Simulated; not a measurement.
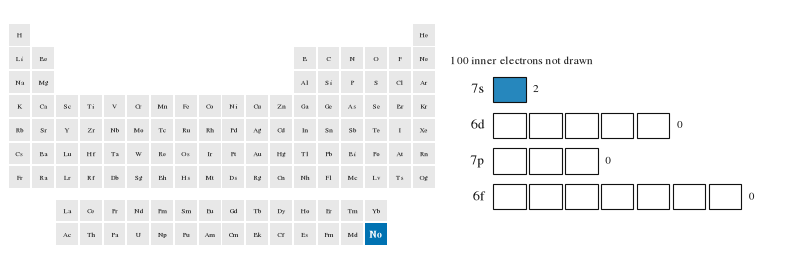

Fig. 1: Left, the place of nobelium in the periodic table; right, the outer shells as the input fills them: a box for each of the 2l + 1 orbitals, shaded by the share of the shell that is filled, with the electron count at the right.

## No: atomic calculation

The neutral nobelium atom in the configuration [Rn] 5f14 7s2. It sits in a hard spherical wall of radius 20 bohr. Computed at this level: scalar-relativistic Kohn-Sham, PBEsol, spin-unpolarised, spherical densities, finite nucleus (the in-house radial solver).

Key numbers:

```
                       quantity                      value
                        outcome                  converged
                   total energy        −36533.2955 hartree
                 kinetic energy         45139.8222 hartree
        electron–nucleus energy        −94519.2091 hartree
                 Hartree energy         13409.3999 hartree
    exchange–correlation energy        −563.308400 hartree
radius at density 0.001 e/bohr³                  4.95 bohr
           pressure on the wall              1.72×10⁻⁷ GPa
                 SCF iterations                         16
                       hardware  1 CPU thread, shared host
```

The input:
```
Z 102
configuration [Rn] 5f14 7s2 6d0 7p0 6f0
relativity scalar-relativistic
functional pbe_sol,pbe_sol
spin unpolarised
nucleus finite rms 5.8989 fm
wall 20 bohr
c 137.035999084
```

Energies in input and log are in hartree, lengths in bohr (the nuclear radius in fm).

Output:
```
1s      1   2.0000       -5508.41071225
2s      1   2.0000       -1073.22084372
2p      1   6.0000        -854.53490652
3s      1   2.0000        -279.46686601
3p      1   6.0000        -220.14204549
3d      1  10.0000        -176.66655414
4s      1   2.0000         -75.15435432
4p      1   6.0000         -55.86254712
4d      1  10.0000         -39.29701073
4f      1  14.0000         -22.75571959
5s      1   2.0000         -17.34419658
5p      1   6.0000         -11.11115186
5d      1  10.0000          -5.38454982
5f      1  14.0000          -0.21505016
6s      1   2.0000          -2.34276407
6p      1   6.0000          -0.94501475
7s      1   2.0000          -0.15227532
6d      1   0.0000          -0.00986958
7p      1   0.0000          -0.02787018
6f      1   0.0000           0.05103094
Etot -36533.29550274131
Ekin 45139.82216826808
Encl -94519.20913624746
Eh 13409.399865590423
Exc -563.3084003523511
err 1.7520197897826503e-08
it 16
```

Slater integrals of the outer shells (hartree):

```tsv
integral	value
F0(7s,7s)	0.2411
F0(7s,5f)	0.3102
G3(7s,5f)	0.0140
F0(7s,6p)	0.3014
G1(7s,6p)	0.0292
F0(7s,6s)	0.3078
G0(7s,6s)	0.0093
F0(7s,7p)	0.1731
G1(7s,7p)	0.0806
F0(5f,5f)	0.8692
F2(5f,5f)	0.4244
F4(5f,5f)	0.2757
F6(5f,5f)	0.2021
F0(5f,6p)	0.6606
```

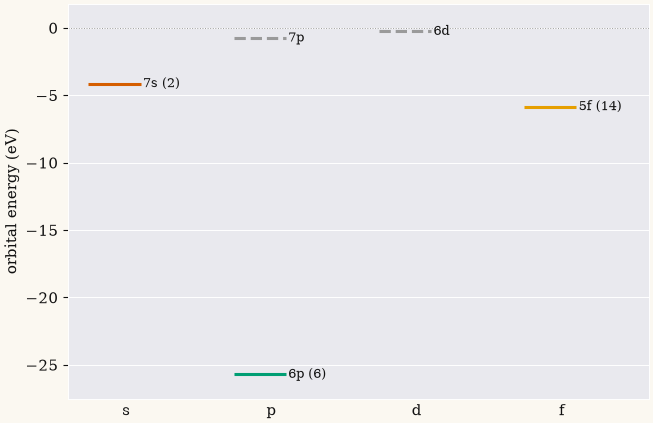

Fig. 2: The outer levels are drawn by angular momentum (occupations in brackets, empty levels dashed). The highest occupied level is 7s at −4.14 eV. From the top down the occupied levels run 7s (−4.14 eV), 5f (−5.85 eV), 6p (−25.7 eV). The lowest empty level drawn is 7p at −0.758 eV.

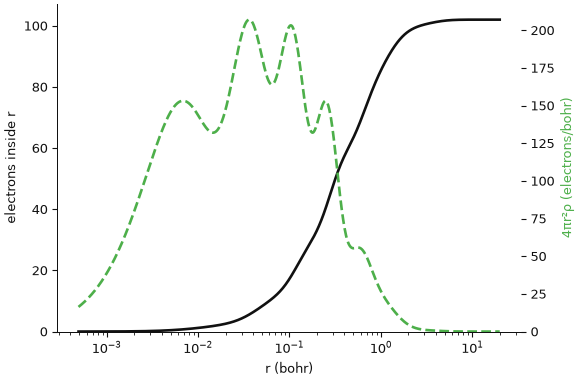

Fig. 3: The number of electrons inside radius r (solid) and the radial density 4πr²ρ (dashed). The count levels off at 102 electrons. Half of them lie within 0.326 bohr, 90 % within 1.31 bohr and 99 % within 3.62 bohr. The radial density has minima at 0.0146, 0.0640, 0.178 and 0.500 bohr, where the count stands at 1.8, 10.7, 30.2 and 63.4; these part the shells that the density resolves.

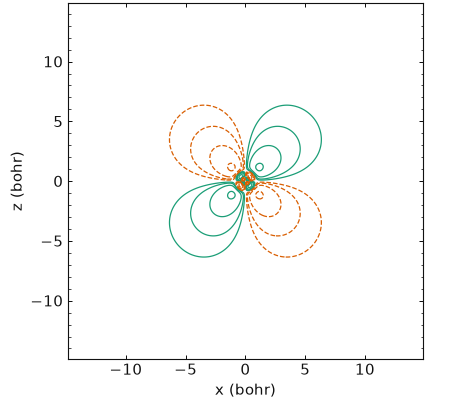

Fig. 4: The 6d(xz) orbital. In the xz plane through the nucleus, contours of ψ are drawn, solid for positive and dashed for negative values, each about twice the one before. The radial function comes from the spherical calculation and is multiplied by a real spherical harmonic; the overall sign is chosen so that the largest lobe of P(r) is positive; at the scalar-relativistic level it is the large component. It has the nodal planes xy and yz and 3 radial nodes, at r = 0.135, 0.351 and 0.878 bohr; only the outermost can be made out at this scale. The outermost maximum of P² lies at 2.48 bohr, ⟨r⟩ = 4.50 bohr, 90 % of the charge lies within 8.02 bohr, and the eigenvalue is −0.269 eV (the orbital is empty).

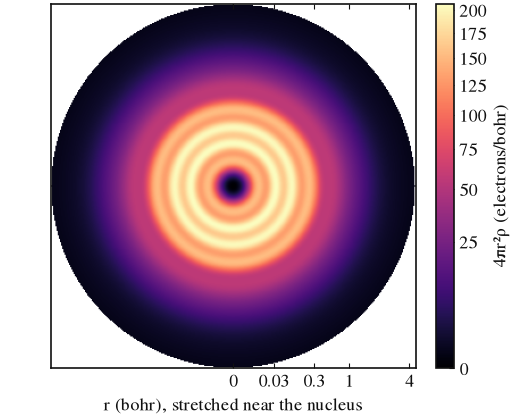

Fig. 5: The radial density 4πr²ρ as a disc about the nucleus, with the radius drawn as r to the power 0.3. There are 5 maxima, at r = 0.00682, 0.0363, 0.103, 0.248 and 0.564 bohr, parted by minima at 0.0146, 0.0640, 0.178 and 0.500 bohr, inside which lie 1.8, 10.7, 30.2 and 63.4 electrons. The outermost maximum rises little above the minimum before it. The configuration has 7 principal shells, so not every shell has a maximum of its own.

Run time: the run behind this needed 0.21 s of wall time on one thread (processor not recorded).
